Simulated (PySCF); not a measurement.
# C₅H₆F₃O₂ (doublet): what the fields show

| atom | x (Å) | y (Å) | z (Å) |
| --- | --- | --- | --- |
| C | 1.1112 | 1.4384 | -0.0312 |
| C | 0.2529 | 0.2133 | -0.3527 |
| C | 0.8571 | -1.0370 | 0.2574 |
| O | 0.3115 | -1.7300 | 1.0742 |
| O | 2.0749 | -1.2853 | -0.2140 |
| C | -1.1788 | 0.3899 | 0.1653 |
| F | -1.7724 | 1.4362 | -0.5584 |
| C | -1.9631 | -0.8597 | 0.0398 |
| F | -1.9641 | -1.5188 | -1.1218 |
| F | -3.1535 | -0.9514 | 0.6283 |
| H | 2.1108 | 1.3079 | -0.4350 |
| H | 0.6626 | 2.3236 | -0.4740 |
| H | 1.1802 | 1.5813 | 1.0449 |
| H | 0.2171 | 0.0763 | -1.4389 |
| H | 2.4437 | -2.0871 | 0.1913 |
| H | -1.1978 | 0.7111 | 1.2135 |

Geometry: GFN2-xTB.

These are results of UKS B3LYP, pcH-1 on C F H O, non-relativistic, mean-field spin-orbit, GIAO in PySCF 2.14.0, density-fitted response routines, not measurements.

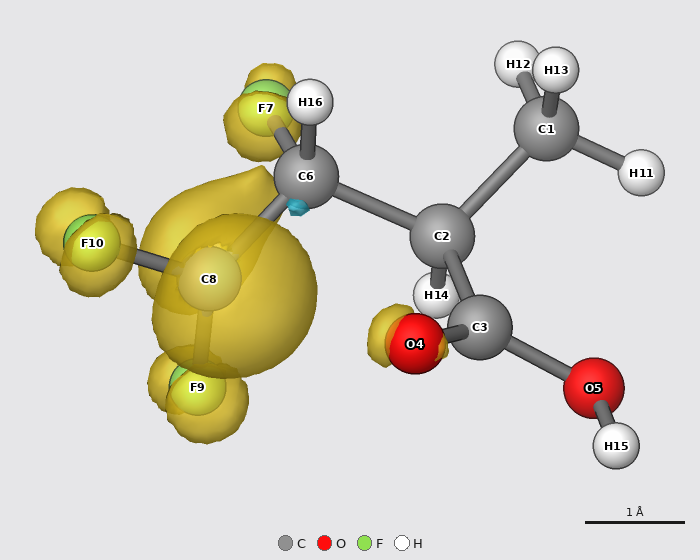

Figure 1. Isosurfaces of the spin density (α minus β) at +0.05 (yellow) and −0.05 e/Å³ (cyan), seen at a tilt.

### Describe the spin distribution.

The unpaired spin (1 electron) lies mostly on C8 (about 0.6), F10 (about 0.1) and F9 (about 0.1), in electrons by Hirshfeld's partition.

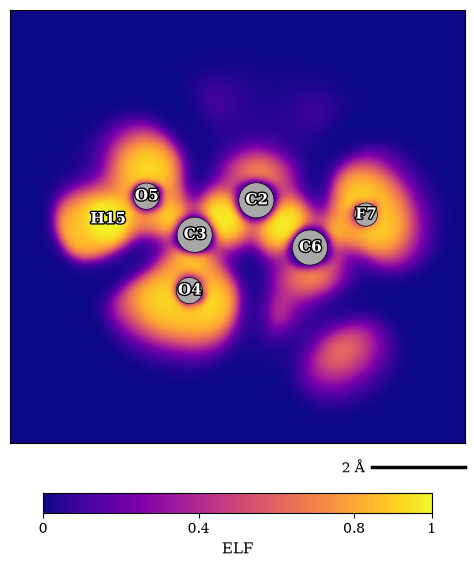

Figure 2. Electron localisation function on the plane of atoms C3, C2 and C6. Grey discs cover the atomic cores.

### What does the map show?

The plane passes through C, O, F and H nuclei.
C–O (1.20 Å): the ELF peaks at about 0.85 between the atoms (a short, multiple covalent bond).
O–H (0.97 Å): the ELF climbs to about 1 towards the hydrogen, as it does in any bond to H: an ordinary covalent bond to hydrogen.
C–O (1.33 Å): the ELF peaks at about 0.90 between the atoms, as expected for a shared but strongly polarised pair.
C–F (1.40 Å): the ELF peaks at about 0.80 between the atoms (a shared but strongly polarised pair).
C–C (1.52 Å): the ELF peaks at about 0.95 between the atoms (a shared electron pair).
The ELF also peaks beside O4, F7 and O5, away from the bonds: non-bonding electrons, paired or unpaired.

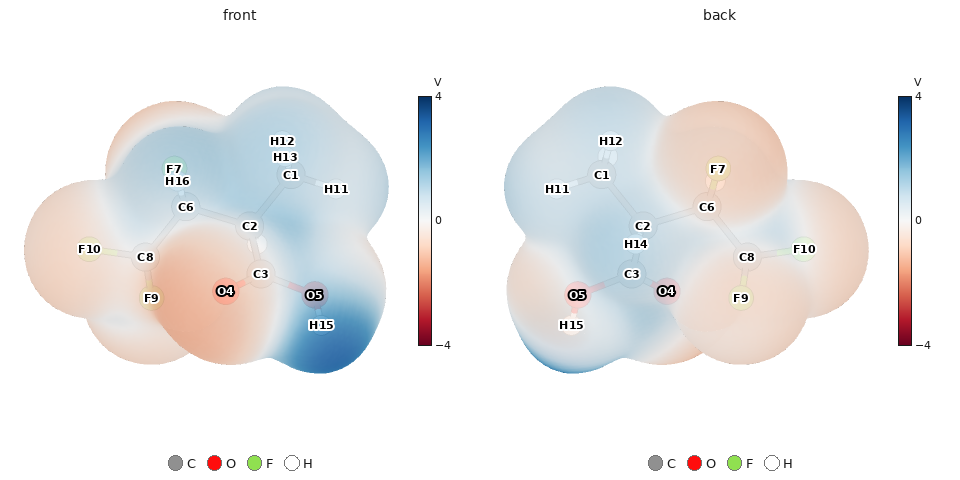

Figure 3. The molecular electrostatic potential painted on the density surface at 0.002 e/bohr³, seen from the front and from behind; the colour scale runs from red (negative) to blue (positive).

### Which sites attract a positive test charge, and which a negative one?

A positive charge is drawn to the negative regions and a negative charge to the positive ones. The most negative region (about −1.3 V, or −30 kcal/mol for a unit charge) lies over O4, the most positive (about +3.0 V, or +69 kcal/mol for a unit charge) over H15. O4 is a likely acceptor of a hydrogen bond.

The PySCF run behind this (16 atoms in its input) needed 1.7 min of wall time on one thread of Arm Neoverse V1, with a peak memory of 1.1 GiB. The host was shared, so the time is rough.
